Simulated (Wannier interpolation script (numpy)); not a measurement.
# Spin Hall effect in a 2H TaSe₂ monolayer

A single layer of TaSe₂ in the 2H form, a = 3.471 Å in the plane, relaxed without spin–orbit coupling. The sum runs over 175 × 175 × 1 k-points of a Wannier model, built from a PBE run with spin–orbit coupling in Quantum ESPRESSO on 5 × 5 × 1 points, with Fermi occupations at 300 K. The spin points along the normal z, the current along x and the field along y; exchanging x and y turns the sign.

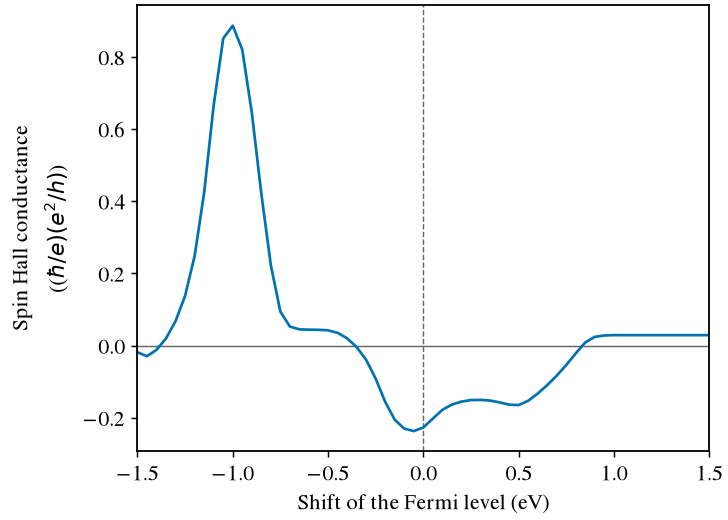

At the Fermi level the spin Hall conductance is −0.23 (ħ/e)(e²/h), and between −0.24 and −0.18 within 0.1 eV to either side. The curve lies farthest from zero at −1.00 eV, with 0.89 (ħ/e)(e²/h). The bands are held fixed while the Fermi level moves. What impurities add to the effect isn't part of this sum.

Values given without a source come from calculations.

Wall times in the study that this comes from, which may hold more runs than are used here (PBE, spin-orbit, TaSe2, 3 atoms, cutoff 993.2 eV), on shared hosts:

| program | run | k-mesh | hardware | wall time |
| --- | --- | --- | --- | --- |
| Quantum ESPRESSO's pw.x | SCF | 9×9×1 | 4 MPI ranks of Arm Neoverse V2 | 1.9 min |
| Quantum ESPRESSO's pw.x | states at fixed density | 5×5×1 | 4 MPI ranks of Arm Neoverse V2 | 8.2 min |
| Wannier interpolation script | sums over meshes up to 175×175×1 | 5×5×1 | 4 threads of Arm Neoverse V2 | 5.2 s |

Each time is that of one step. Some steps read the files of earlier runs, which need not all be listed here.
